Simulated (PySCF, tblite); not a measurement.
# C₁₄H₁₄F₂Si: excited states

What do calculations give for the excited states of C₁₄H₁₄F₂Si (`Cc1cccc(F)c1-c1c(C)cc([SiH3])cc1F`)?

Computed with tblite 0.8.0 and PySCF 2.14.0 and routines of our own; the level stands in each step. Atoms count from 0.

## 1. The system as given

31 atoms, charge 0, multiplicity 1; geometry from: force field or distance geometry start.

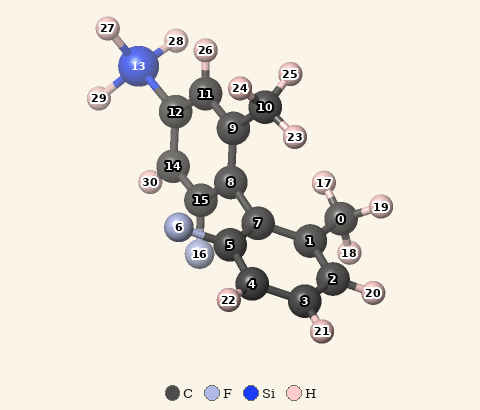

The starting geometry (carbon dark grey, fluorine light blue, silicon blue, hydrogen pink).

## 2. Optimising the geometry with GFN2-xTB

What the job is given:

```
{"job": {"kind": "relax", "xc": "GFN2-xTB", "basis": "xTB"}, "charge": 0, "multiplicity": 1}
C     -2.011200    -0.556500    -1.650000
C     -2.253200     0.012900    -0.327300
C     -3.535900     0.157900     0.132200
C     -3.799400     0.700100     1.381300
C     -2.749300     1.078600     2.234100
C     -1.450600     0.911900     1.742900
F     -0.399500     1.284800     2.535600
C     -1.190200     0.388700     0.495200
C      0.208600     0.253700     0.099700
C      0.957700    -0.869200     0.351200
C      0.379800    -2.058300     1.048900
C      2.279800    -0.869400    -0.075000
C      2.853300     0.206300    -0.717700
Si     4.601400     0.222900    -1.294800
C      2.095300     1.340800    -0.974500
C      0.782300     1.327100    -0.541500
F      0.008300     2.418700    -0.777000
H     -0.970700    -0.837400    -1.866200
H     -2.465000     0.145300    -2.389500
H     -2.625300    -1.499900    -1.690600
H     -4.359000    -0.127400    -0.503700
H     -4.812900     0.825700     1.765200
H     -2.909400     1.501100     3.217900
H     -0.729700    -2.048200     1.038700
H      0.834700    -2.246700     2.031100
H      0.658300    -2.930000     0.398600
H      2.933700    -1.722100     0.091700
H      5.447300    -0.246600    -0.197500
H      4.713100    -0.564400    -2.508900
H      4.990900     1.622800    -1.550300
H      2.504600     2.205900    -1.485200
```

On the command line:

```bash
OMP_NUM_THREADS=1 python excited_run.py task.json out
```

The driver reads the jobs from task.json and runs them one after another.

The log of the run:

```text
step      E/eV     max force
  0   -1314.33389    1.987
  1   -1314.52330    0.690
  2   -1314.57856    0.571
  3   -1314.61626    0.459
  4   -1314.65241    0.334
  5   -1314.66332    0.225
  6   -1314.67109    0.194
  7   -1314.67876    0.156
  8   -1314.68686    0.178
  9   -1314.69320    0.148
 10   -1314.69780    0.172
 11   -1314.70098    0.134
 12   -1314.70336    0.082
 13   -1314.70509    0.076
 14   -1314.70642    0.067
 15   -1314.70768    0.067
 16   -1314.70882    0.055
 17   -1314.70960    0.048
 18   -1314.71004    0.044
 19   -1314.71035    0.031
 20   -1314.71067    0.033
 21   -1314.71099    0.030
 22   -1314.71126    0.032
 23   -1314.71149    0.026
 24   -1314.71172    0.032
 25   -1314.71201    0.037
 26   -1314.71234    0.036
 27   -1314.71265    0.038
 28   -1314.71295    0.035
 29   -1314.71323    0.035
 30   -1314.71350    0.030
 31   -1314.71373    0.034
 32   -1314.71394    0.031
 33   -1314.71411    0.023
 34   -1314.71425    0.022
 35   -1314.71436    0.020
 36   -1314.71445    0.019
 37   -1314.71456    0.024
 38   -1314.71468    0.024
 39   -1314.71482    0.027
 40   -1314.71496    0.027
 41   -1314.71510    0.021
 42   -1314.71522    0.022
 43   -1314.71531    0.020
 44   -1314.71541    0.023
 45   -1314.71553    0.026
 46   -1314.71568    0.029
 47   -1314.71584    0.031
 48   -1314.71599    0.024
 49   -1314.71611    0.020
 50   -1314.71622    0.021
 51   -1314.71633    0.021
 52   -1314.71645    0.022
 53   -1314.71660    0.027
 54   -1314.71680    0.036
 55   -1314.71712    0.037
 56   -1314.71757    0.051
 57   -1314.71812    0.053
 58   -1314.71873    0.060
 59   -1314.71939    0.063
 60   -1314.72025    0.059
 61   -1314.72130    0.071
 62   -1314.72156    0.105
 63   -1314.72294    0.113
 64   -1314.72398    0.054
 65   -1314.72483    0.048
 66   -1314.72664    0.124
 67   -1314.72773    0.074
 68   -1314.72885    0.065
 69   -1314.73029    0.146
 70   -1314.73145    0.084
 71   -1314.73215    0.072
 72   -1314.73331    0.097
 73   -1314.73375    0.062
 74   -1314.73432    0.040
 75   -1314.73514    0.039
 76   -1314.73560    0.057
 77   -1314.73610    0.061
 78   -1314.73677    0.058
 79   -1314.73730    0.044
 80   -1314.73755    0.066
 81   -1314.73797    0.037
 82   -1314.73849    0.044
 83   -1314.73905    0.042
 84   -1314.73950    0.047
 85   -1314.73989    0.063
 86   -1314.74043    0.044
 87   -1314.74087    0.036
 88   -1314.74121    0.046
 89   -1314.74148    0.040
 90   -1314.74179    0.064
 91   -1314.74209    0.043
 92   -1314.74270    0.037
 93   -1314.74307    0.042
 94   -1314.74384    0.042
 95   -1314.74440    0.036
 96   -1314.74483    0.043
 97   -1314.74515    0.049
 98   -1314.74548    0.039
 99   -1314.74596    0.035
100   -1314.74643    0.037
101   -1314.74684    0.041
102   -1314.74724    0.038
103   -1314.74767    0.034
104   -1314.74823    0.045
105   -1314.74887    0.049
106   -1314.74948    0.067
107   -1314.74991    0.041
108   -1314.75018    0.034
109   -1314.75039    0.030
110   -1314.75073    0.035
111   -1314.75099    0.035
112   -1314.75122    0.036
113   -1314.75142    0.041
114   -1314.75162    0.042
115   -1314.75181    0.034
116   -1314.75201    0.029
117   -1314.75226    0.027
118   -1314.75257    0.031
119   -1314.75291    0.035
120   -1314.75322    0.030
121   -1314.75348    0.029
122   -1314.75374    0.031
123   -1314.75402    0.033
124   -1314.75427    0.025
125   -1314.75443    0.019
126   -1314.75452    0.015
127   -1314.75460    0.015
128   -1314.75467    0.016
129   -1314.75475    0.018
130   -1314.75484    0.019
131   -1314.75494    0.020
132   -1314.75505    0.019
133   -1314.75514    0.018
134   -1314.75521    0.017
135   -1314.75528    0.017
136   -1314.75537    0.017
137   -1314.75544    0.013
138   -1314.75550    0.015
139   -1314.75555    0.016
140   -1314.75562    0.015
141   -1314.75571    0.023
142   -1314.75581    0.026
143   -1314.75594    0.024
144   -1314.75610    0.023
145   -1314.75633    0.025
146   -1314.75662    0.033
147   -1314.75695    0.044
148   -1314.75734    0.048
149   -1314.75785    0.042
150   -1314.75847    0.048
151   -1314.75899    0.055
152   -1314.75942    0.039
153   -1314.75970    0.030
154   -1314.75992    0.027
155   -1314.76013    0.028
156   -1314.76046    0.031
157   -1314.76071    0.033
158   -1314.76095    0.032
159   -1314.76117    0.025
160   -1314.76132    0.022
161   -1314.76142    0.016
162   -1314.76149    0.015
163   -1314.76156    0.016
164   -1314.76162    0.012
165   -1314.76167    0.013
166   -1314.76172    0.013
167   -1314.76180    0.015
168   -1314.76189    0.014
169   -1314.76195    0.012
170   -1314.76199    0.011
171   -1314.76203    0.013
172   -1314.76209    0.013
173   -1314.76215    0.014
174   -1314.76219    0.012
175   -1314.76222    0.010
```

The steps of the relaxation: (not every step is listed)

```
step  energy from step 0 (eV)  largest force (eV/Å)
   0                   0.0000                1.9875
   1                  -0.1894                0.6900
   2                  -0.2447                0.5713
   3                  -0.2824                0.4593
   4                  -0.3185                0.3344
   5                  -0.3294                0.2252
   6                  -0.3372                0.1940
   7                  -0.3449                0.1560
   8                  -0.3530                0.1784
  24                  -0.3778                0.0322
  40                  -0.3811                0.0272
  56                  -0.3837                0.0511
  72                  -0.3994                0.0972
  88                  -0.4073                0.0465
 104                  -0.4143                0.0455
 120                  -0.4193                0.0300
 136                  -0.4215                0.0171
 152                  -0.4255                0.0391
 168                  -0.4280                0.0141
 170                  -0.4281                0.0112
 171                  -0.4281                0.0127
 172                  -0.4282                0.0131
 173                  -0.4283                0.0140
 174                  -0.4283                0.0122
 175                  -0.4283                0.0099
```

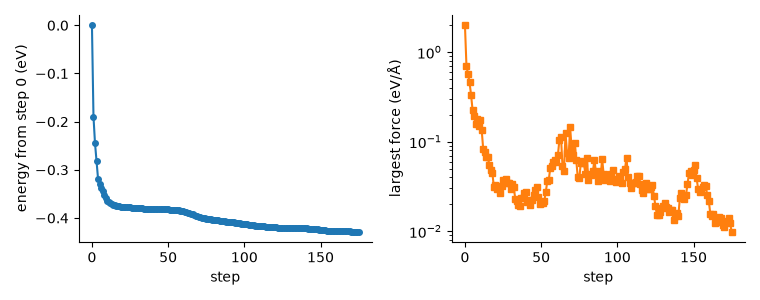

Energy and force, step by step.

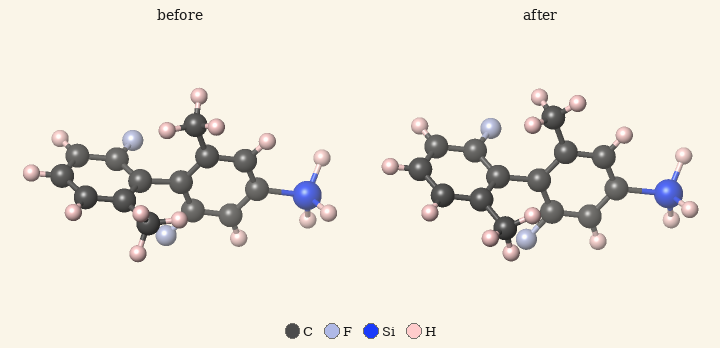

Before and after, at one scale.

Close pairs (by a distance rule), those that changed most:

```
    bond  before (Å)  after (Å)  change (Å)
C12–Si13       1.841      1.888      +0.048
  C0–H19       1.126      1.087      -0.039
   C0–C1       1.460      1.498      +0.037
 C10–H25       1.123      1.087      -0.036
  C0–H18       1.116      1.090      -0.026
   C8–C9       1.373      1.397      +0.024
   C3–C4       1.405      1.383      -0.022
 C10–H23       1.110      1.089      -0.021
```

The next job starts from the end point, and lists it.

## 3. Harmonic vibrations with GFN2-xTB

What the job is given:

```
{"job": {"kind": "ir", "xc": "GFN2-xTB", "basis": "xTB"}, "charge": 0, "multiplicity": 1}
C     -2.023926    -0.256957    -1.783245
C     -2.290523     0.094105    -0.351949
C     -3.590753     0.191653     0.125025
C     -3.850816     0.524105     1.442455
C     -2.806542     0.762776     2.317542
C     -1.514549     0.657878     1.841201
F     -0.490130     0.887733     2.695518
C     -1.226753     0.329982     0.522481
C      0.180471     0.255249     0.068385
C      1.019631    -0.798622     0.438539
C      0.500588    -1.901500     1.309791
C      2.332741    -0.803457    -0.007990
C      2.855001     0.206337    -0.808778
Si     4.649417     0.153040    -1.394990
C      2.013242     1.249855    -1.174575
C      0.705802     1.257529    -0.736914
F     -0.095631     2.286875    -1.105509
H     -1.228726    -0.996856    -1.860391
H     -1.707613     0.630998    -2.329755
H     -2.920535    -0.647268    -2.258047
H     -4.412910     0.005099    -0.549995
H     -4.869815     0.599113     1.789813
H     -2.976003     1.027196     3.349275
H     -0.508691    -2.185708     1.016587
H      0.465581    -1.569722     2.347267
H      1.147790    -2.773154     1.253805
H      2.974823    -1.623489     0.281994
H      5.478818    -0.385983    -0.316178
H      4.740518    -0.718006    -2.570803
H      5.072470     1.509228    -1.743391
H      2.365002     2.061457    -1.792537
```

The log of the run:

```text
mode    cm-1     km/mol
  1     -25.5      0.02
  2      37.4      1.18
  3      40.9      0.23
  4      61.0      0.51
  5     114.7      0.80
  6     123.5      0.10
  7     127.2      0.41
  8     136.6      0.15
  9     150.9      0.22
 10     171.6      0.84
 11     190.4      0.50
 12     214.1      1.19
 13     219.0      1.88
 14     292.8      5.25
 15     308.5      0.07
 16     326.6      2.37
 17     337.7      1.30
 18     439.3      5.86
 19     448.0     10.10
 20     452.9      4.94
 21     483.6      8.03
 22     488.6      6.67
 23     516.1      2.24
 24     523.4      6.35
 25     526.6      3.97
 26     530.0     19.37
 27     544.7     22.02
 28     572.5     34.98
 29     599.9     63.37
 30     640.7      6.45
 31     683.5      1.04
 32     697.2      1.48
 33     750.3      3.93
 34     774.4    162.01
 35     782.9    242.69
 36     784.1    486.76
 37     801.5     23.87
 38     845.4      8.73
 39     888.6     40.98
 40     889.1      0.82
 41     890.4      7.88
 42     922.7      0.24
 43     964.3     34.96
 44     985.0     25.42
 45     997.5      1.64
 46    1029.1      2.59
 47    1030.1      3.65
 48    1034.2     49.85
 49    1040.6     31.16
 50    1112.3      0.27
 51    1144.2      9.82
 52    1183.8      1.79
 53    1223.4     35.50
 54    1227.5      6.90
 55    1236.2     21.92
 56    1277.4     75.17
 57    1309.3      7.27
 58    1311.7     26.95
 59    1317.5      1.06
 60    1403.1     12.74
 61    1404.6     21.43
 62    1407.5     53.55
 63    1441.0     28.48
 64    1455.9     23.35
 65    1477.9      3.00
 66    1478.3      7.05
 67    1485.9     23.62
 68    1486.0      2.62
 69    1500.8      5.11
 70    1554.1     34.46
 71    1578.5     31.17
 72    1595.6      1.53
 73    1601.9     13.49
 74    2242.6    333.41
 75    2263.9    258.16
 76    2271.5    291.47
 77    3007.8     11.43
 78    3010.2     13.03
 79    3023.6     15.82
 80    3024.9     21.64
 81    3043.6     18.87
 82    3045.1     23.25
 83    3068.8     38.28
 84    3083.4     14.94
 85    3095.9     39.75
 86    3097.0     16.37
 87    3110.4     24.95
```

The strongest bands and the atoms that carry them (share of the mass-weighted mode):

```
cm⁻¹  km/mol                         atoms
 600    63.4            C12 37 %, H28 19 %
 774   162.0            H29 52 %, H27 37 %
 783   242.7  H28 49 %, H29 27 %, H27 19 %
 784   486.8  H27 38 %, H28 37 %, H29 16 %
1277    75.2    C1 20 %, C5 12 %, H20 11 %
2243   333.4                      H28 96 %
2264   258.2                      H27 96 %
2272   291.5                      H29 96 %
```

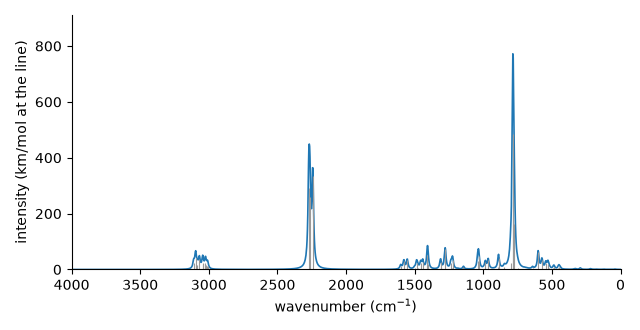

The infrared spectrum from these modes, unscaled. Lines are broadened to a width of 14 cm⁻¹ (Lorentzian).

## 4. Excited states: TDA B3LYP/def2-SVP

The job, as its differences from that of step 3:

```diff
@@ -1,2 +1,2 @@
-{"job": {"kind": "ir", "xc": "GFN2-xTB", "basis": "xTB"}, "charge": 0, "multiplicity": 1}
+{"job": {"kind": "states", "xc": "B3LYP", "basis": "def2-SVP", "tda": true, "soc": true, "nstates": 8, "ntriplets": 5, "nquad": 4}, "charge": 0, "multiplicity": 1}
 C     -2.023926    -0.256957    -1.783245
```

Level: TDA B3LYP/def2-SVP excited states, vertical, gas phase, spin-orbit mean-field couplings.

The log of the run:

```text
coarse grid: 27680 points
cycle   1  E = -1030.1809587100  dE =  2.700e+00  |g| = 7.855e-01  |ddm| = 7.170e+00
cycle   2  E = -1030.0750199598  dE =  1.059e-01  |g| = 1.079e+00  |ddm| = 2.302e+00
cycle   3  E = -1030.3046404217  dE = -2.296e-01  |g| = 1.947e-01  |ddm| = 1.377e+00
cycle   4  E = -1030.3139502074  dE = -9.310e-03  |g| = 7.405e-02  |ddm| = 3.488e-01
cycle   5  E = -1030.3152560745  dE = -1.306e-03  |g| = 2.987e-02  |ddm| = 1.278e-01
cycle   6  E = -1030.3154679562  dE = -2.119e-04  |g| = 7.012e-03  |ddm| = 4.297e-02
cycle   7  E = -1030.3154785528  dE = -1.060e-05  |g| = 3.269e-03  |ddm| = 1.199e-02
cycle   8  E = -1030.3154815407  dE = -2.988e-06  |g| = 3.447e-04  |ddm| = 5.143e-03
final grid: 267256 points
cycle   9  E = -1030.4848096745  dE = -8.306e-05  |g| = 9.038e-03  |ddm| = 1.031e-01
cycle  10  E = -1030.4847932396  dE =  1.643e-05  |g| = 1.314e-02  |ddm| = 2.917e-02
cycle  11  E = -1030.4848280125  dE = -3.477e-05  |g| = 1.343e-03  |ddm| = 1.913e-02
cycle  12  E = -1030.4848283897  dE = -3.772e-07  |g| = 2.501e-04  |ddm| = 2.209e-03
cycle  13  E = -1030.4848283961  dE = -6.398e-09  |g| = 1.879e-04  |ddm| = 5.014e-04
cycle  14  E = -1030.4848284056  dE = -9.512e-09  |g| = 4.124e-05  |ddm| = 3.121e-04
cycle  15  E = -1030.4848284061  dE = -4.075e-10  |g| = 1.866e-05  |ddm| = 8.312e-05
converged SCF energy = -1030.4848284061

Singlet excitations
state   eV       nm        f     d(h-e)  d(exc)  Lambda  PR(NTO)  |dmu|/D   mu/D   main configurations
  1   5.1065   242.8   0.05380   0.306   3.579   0.751   1.666    0.975    2.145   H->L 0.50, H-2->L 0.19
  2   5.1740   239.6   0.01547   1.549   4.008   0.686   1.534    5.308    6.133   H-1->L 0.68, H->L 0.10
  3   5.3631   231.2   0.15131   2.708   4.544   0.772   1.161    9.304   10.086   H-2->L 0.46, H->L 0.22, H-3->L 0.12
  4   5.5837   222.0   0.03202   0.863   4.453   0.755   2.094    2.953    3.878   H->L+1 0.28, H->L+2 0.21, H-1->L 0.09
  5   5.6648   218.9   0.03980   0.938   4.503   0.773   2.078                     H-3->L 0.34, H-1->L+2 0.21, H->L+2 0.12
  6   5.7894   214.2   0.00704   3.094   4.701   0.784   1.327                     H-2->L+1 0.35, H-1->L+1 0.17, H->L+2 0.12
  7   5.9216   209.4   0.00705   3.843   4.945   0.767   1.089                     H-1->L+2 0.29, H->L+1 0.17, H->L+2 0.14
  8   6.0354   205.4   0.00775   2.552   4.705   0.761   1.608                     H-1->L+1 0.26, H-2->L+3 0.20, H->L+1 0.11

Triplet excitations (Tamm-Dancoff)
state   eV     d(h-e)  d(exc)  Lambda  PR(NTO)   main configurations
  1   3.9906   0.124   2.846   0.758   1.974   H->L 0.35, H-2->L 0.19, H-3->L 0.08
  2   4.1661   0.025   2.578   0.783   2.835   H-3->L 0.24, H-1->L+1 0.19, H->L+3 0.15
  3   4.3742   0.041   2.951   0.747   1.111   H-2->L 0.40, H-1->L 0.27, H->L 0.17
  4   4.5389   0.436   3.048   0.725   1.229   H-1->L 0.30, H->L 0.20, H-1->L+2 0.12
  5   4.6393   0.099   2.866   0.779   2.051   H->L+2 0.19, H-2->L 0.13, H-1->L+3 0.13
S1 - T1 = 1.1159 eV

Spin-orbit couplings |<S|Hso|T>| (cm-1)
             T1       T2       T3       T4       T5
S0        0.621    0.227    0.157    0.560    0.290
S1        0.654    0.414    0.342    0.355    0.438
S2        0.803    0.106    0.304    0.399    0.393
S3        0.450    0.889    0.562    0.131    0.241
S4        0.537    0.489    0.248    0.448    0.243
S5        0.467    0.351    0.268    0.873    0.463
S6        0.459    0.264    1.036    0.439    0.463
S7        0.298    0.265    0.178    0.690    0.475
S8        0.442    0.207    0.441    0.385    0.641
T1 sublevels (cm-1): 0.000 0.000 0.000   radiative rates (1/s): 0.344 0.0395 0.00205
```

Wall time 3.4 min (1 thread of Arm Neoverse V2, shared host); peak memory 1.6 GiB.

From this job:

```
  quantity    value
S1 less T1  1.12 eV
```

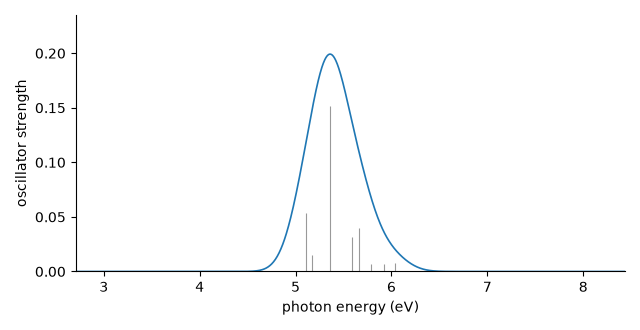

Absorption lines of the singlets. Lines are broadened to a width of 0.40 eV (Gaussian).

## 5. What came out

```
                                 quantity                 value
strongest single infrared mode (GFN2-xTB)  784 cm⁻¹, 487 km/mol
             zero-point energy (GFN2-xTB)        143.0 kcal/mol
  S1 less T1 (step 4, TDA B3LYP/def2-SVP)               1.12 eV
```

The lowest mode is imaginary (26i cm⁻¹), so the xTB geometry is not a minimum. GFN2-xTB is a fitted tight-binding method: band positions and strengths are rough. Its intensities can rank the bands wrongly. In step 4, the number of triplets below S1 is at least 5, and the largest singlet-triplet spin-orbit coupling is S6–T3, 1.04 cm⁻¹.
